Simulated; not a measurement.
# Single-point calculation, with input and output: AgCl

The run: single-point calculation of AgCl (2 atoms in the cell). Method and program: DFT, PBEsol, dispersion d3bjatm, plane waves, PAW, no spin polarisation.

Figures and captions count atoms from 1; the log counts them from 0 in places.

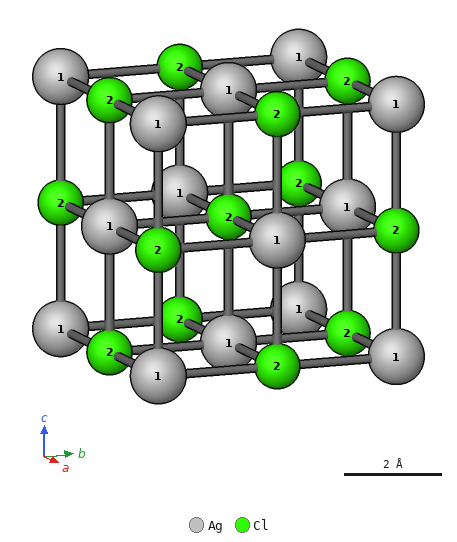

The input geometry (ball-and-stick view of the cell 4 times as large as that of the calculation, set on its symmetry axes, seen slightly off an axis; atoms are numbered from 1 in the order of the input). An atom can appear more than once, as a periodic image. Near neighbours in the periodic cell (some may lie outside the picture): Ag has 6 Cl at 2.68 Å; Cl has 6 Ag at 2.68 Å.

## Input file
```yaml
crystal:
  lattice:
    - [0.0, 2.6775265959, 2.6775265959]
    - [2.6775265959, 0.0, 2.6775265959]
    - [2.6775265959, 2.6775265959, 0.0]
  atoms:
    - { symbol: Ag, position: [0.0, 0.0, 0.0] }
    - { symbol: Cl, position: [0.5, 0.5, 0.5] }
kpoints:
  mp_grid: { grid: [15, 15, 15] }
  band_path:
    path:
      - [0.0, 0.0, 0.0]
      - [0.5, 0.0, 0.5]
      - [0.625, 0.25, 0.625]
      - [0.375, 0.375, 0.75]
      - [0.0, 0.0, 0.0]
      - [0.5, 0.5, 0.5]
      - [0.5, 0.25, 0.75]
      - [0.5, 0.0, 0.5]
    npoints: 8
scf:
  occupations: { method: fermi_dirac, width: 0.08 }
  lower_state_search: "off"
hamiltonian:
  xc: pbesol
  pseudopotentials: { kind: paw }
  dispersion: d3bjatm
output:
  forces: true
  stress: true
  eigenvalues: true
  populations: true
```

Run as:
```bash
dft run input.yaml --threads 1 --pin off --max-ram 2048MiB --backend cpu --events-out ev --progress --plain --runs-dir out
```

## What the program printed
```
Engine: dft, aarch64-unknown-linux-gnu
Pseudopotentials: kind: paw
Pseudopotential: Ag, paw, valence charge 19, recommended cutoff 420 eV (normal), Ag.paw
Pseudopotential: Cl, paw, valence charge 7, recommended cutoff 420 eV (normal), Cl.paw
Functional definition: PBEsol
  exchange = pbesol_x
  correlation = pbesol_c
Crystal: 2 atoms, lattice volume = 38.391 Å³
Basis set: ecut = 420 eV, 749 PW (Γ), exchange–correlation on 54×54×54 points (8 copies of the dense FFT grid, shifted against one another)
Bands: 17, of which v1, the nominal top of the filled ones, is band 13 counted from 1 (12 counted from 0)
Symmetry: 48 space group operations
Space group: Fm-3m (ITA 225), of the structure as read, at distance tolerance 3.4e-5 Å
k-points: 120 of 3375
Non-local potential: Ag, projectors of the file, l = 0: 3, l = 1: 2, l = 2: 2, l = 3: 1
Non-local potential: Cl, projectors of the file, l = 0: 2, l = 1: 2, l = 2: 2
PAW form: soft (Blöchl's): semilocal exchange-correlation on the pseudo side does not see the compensation charge
PAW frozen core: Ag, regenerated for the run's functional, and the local potential with it (the file was generated under x = pbe(κ = 0.804, μ = 0.2195149727645171), c = pbe(β = 0.06672455060314922))
PAW frozen core: Cl, regenerated for the run's functional, and the local potential with it (the file was generated under x = pbe(κ = 0.804, μ = 0.2195149727645171), c = pbe(β = 0.06672455060314922))
PAW one-centre angular grid: Ag, 590 points (default); XC on 64 Gauss nodes
PAW one-centre angular grid: Cl, 110 points (default); XC on 64 Gauss nodes
Initial density: superposition of atomic densities (neutral atoms: chi_scale 0, normalization atom), corrected by the library's trained network
Initial wavefunctions: pseudopotential atomic-orbital guess
Functional: x = pbesol(κ = 0.804, μ = 0.12345679012345678), c = pbesol(β = 0.046)
SCF iter   1: F=—  HF=-8584.356320 eV  |F-HF|=—  |Δ(HF+E_count)|=         —  Δρ=8.49e-3  dr2=2.85e-2  ethr=1.77e-3  ⟨swp⟩=5.5  Hψ=9823  notcnv=0
preconditioner: auto → none  [insulator: Δε(μ)=0.653 eV  Ē_g=11.254 eV  σ=0.080 eV  W_gap=0.84  n_scr=14 (ndim 8)  ℏωp=25.4 eV  f_vac=0.019  D(μ)=0.00/eV (n_scr^D=0)  ε∞_Penn≈6.1]
SCF iter   2: F=—  HF=-8584.347947 eV  |F-HF|=—  |Δ(HF+E_count)|=   8.37e-3  Δρ=2.60e-3  dr2=1.33e-3  ethr=1.10e-4  ⟨swp⟩=2.2  Hψ=4434  notcnv=0
SCF iter   3: F=—  HF=-8584.347593 eV  |F-HF|=—  |Δ(HF+E_count)|=   3.55e-4  Δρ=9.95e-4  dr2=2.56e-4  ethr=5.10e-6  ⟨swp⟩=2.0  Hψ=3485  notcnv=0
SCF iter   4: F=—  HF=-8584.347542 eV  |F-HF|=—  |Δ(HF+E_count)|=   5.03e-5  Δρ=4.28e-4  dr2=3.32e-5  ethr=9.86e-7  ⟨swp⟩=2.0  Hψ=2636  notcnv=0
SCF iter   5: F=—  HF=-8584.347543 eV  |F-HF|=—  |Δ(HF+E_count)|=   4.25e-7  Δρ=7.40e-5  dr2=9.53e-7  ethr=1.28e-7  ⟨swp⟩=1.0  Hψ=2042  notcnv=0
SCF iter   6: F=-8584.347543 eV  HF=-8584.347543 eV  |F-HF|=1.09e-8  |Δ(HF+E_count)|=   2.03e-8  Δρ=8.30e-6  dr2=2.27e-8  ethr=3.85e-10  ⟨swp⟩=5.0  Hψ=8789  notcnv=0
SCF 1 converged in 6 iterations: F = -8584.347543 eV  dr2 = 2.27e-8
  greatest PAW one-centre occupation: 1.001 electrons in one spin orbital (limit 2), on the Ag atom at site 0 (counted from 0), in its partial waves of l = 0
NSCF: frozen V_eff on 57 k-points
SCF converged after 6 iterations
Free energy (F): -8584.347543 eV
Harris-Foulkes:  -8584.347543 eV  (|F-HF|=1.09e-8)
Internal energy: -8584.347460 eV  (E = F + TS)
E sigma→0 (E₀):  -8584.347501 eV
Entropy (-TS):   -0.000083 eV (-0.042 meV/atom)
Fermi energy:    10.430573 eV
--- Per-component energies (eV) ---
  E_band       = -324.256409
  E_kinetic    = 690.254752
  E_local      = -3047.292879  (includes V_loc(G=0)·N_el)
  E_nonlocal   = 115.566438
  E_hartree    = 1342.402723
  E_xc         = -288.272870
  E_vxc        = -353.938937  (∫ρ·V_xc dr)
  E_paw        = -4479.752511  (= ΣΔE_a)
  E_vpaw       = -413.658485  (= ΣTr[D̂ρ^β])
  E_aug_tail   = 0.000397  (compensation charges beyond the density's cutoff)
  E_ewald      = -2917.092344
  E_disp       = -0.562338  (pairwise vdW)
  E_core_change = 0.401171  (= ΣΔE_core)
  E_smearing   = -0.000083  (= −TS)
  E_closure    = -0.000000  (closes the sum)
  Σ components = -8584.347543   (vs F -8584.347543, Δ=0.00e0)
--- Forces (eV/Å), atoms counted from 1 ---
  atom   1  Ag    -0.00000000     0.00000000     0.00000000
  atom   2  Cl     0.00000000    -0.00000000    -0.00000000
  max |Σ_I F_I| component: 5.59e-30 eV/Å
--- Stress (GPa, compression-positive) ---
        1.162982       0.000000      -0.000000
       -0.000000       1.162982       0.000000
       -0.000000       0.000000       1.162982
  P = ⅓ Tr σ = 1.1630 GPa (11.630 kbar)
--- Band table (eV; the first three rows and the last of 120) ---
  k-point 0: bands = ["-80.1473", "-43.7063", "-43.7063", "-43.7063", "-6.0158", "6.9227", "6.9227", "6.9227", "6.9687", "6.9687", "7.1053", "7.1053", "7.1053", "10.6154", "20.3862", "20.3862", "20.3862"]
  k-point 1: bands = ["-80.1473", "-43.7065", "-43.7063", "-43.7063", "-5.9919", "6.5568", "6.5568", "6.6085", "6.9469", "6.9469", "7.2079", "7.5398", "7.5398", "10.8741", "19.8299", "20.3409", "20.3409"]
  k-point 2: bands = ["-80.1473", "-43.7072", "-43.7064", "-43.7064", "-5.9232", "6.0258", "6.1291", "6.1291", "7.0026", "7.0026", "7.2993", "8.0467", "8.0467", "11.4995", "18.9090", "20.0607", "20.0607"]
  k-point 119: bands = ["-80.1471", "-43.7099", "-43.7096", "-43.7083", "-5.3450", "4.8403", "5.0185", "5.1375", "7.4048", "7.4961", "7.6033", "7.6922", "8.4325", "14.0957", "17.2213", "17.6329", "18.0779"]
--- Löwdin populations: 2 sites ---
  site symbol       q [e]
     0     Ag     18.4416
     1     Cl      7.4542
  spilling = 0.004011 (of n_electrons = 26.000000)
```

## File populations.tsv
```
# site	symbol	l	j	q
# orbitals = lowdin
# n_electrons = 26.000000
# spilling = 0.004011
0	Ag	0_4S	-	1.997407
0	Ag	0_5S	-	0.503063
0	Ag	1_4P	-	5.999077
0	Ag	2_4D	-	9.942004
1	Cl	0_3S	-	1.919614
1	Cl	1_3P	-	5.534547
```

## Key numbers

```tsv
quantity	value
outcome	converged
space group (tolerance 0.01 Å)	Fm-3m (225)
electrons treated	26
free energy	−8584.3475 eV
Fermi energy	10.431 eV
pressure	1.16 GPa
largest force (length of the vector)	under 0.001 eV/Å
hardware	1 thread of Arm Neoverse V1, 112 GiB of memory available, shared host
wall time	6 s
peak memory	0.35 GiB
```

## Notes

Settings chosen away from the usual ones: hamiltonian.xc = "pbesol", scf.lower_state_search = "off", hamiltonian.dispersion = "d3bjatm".
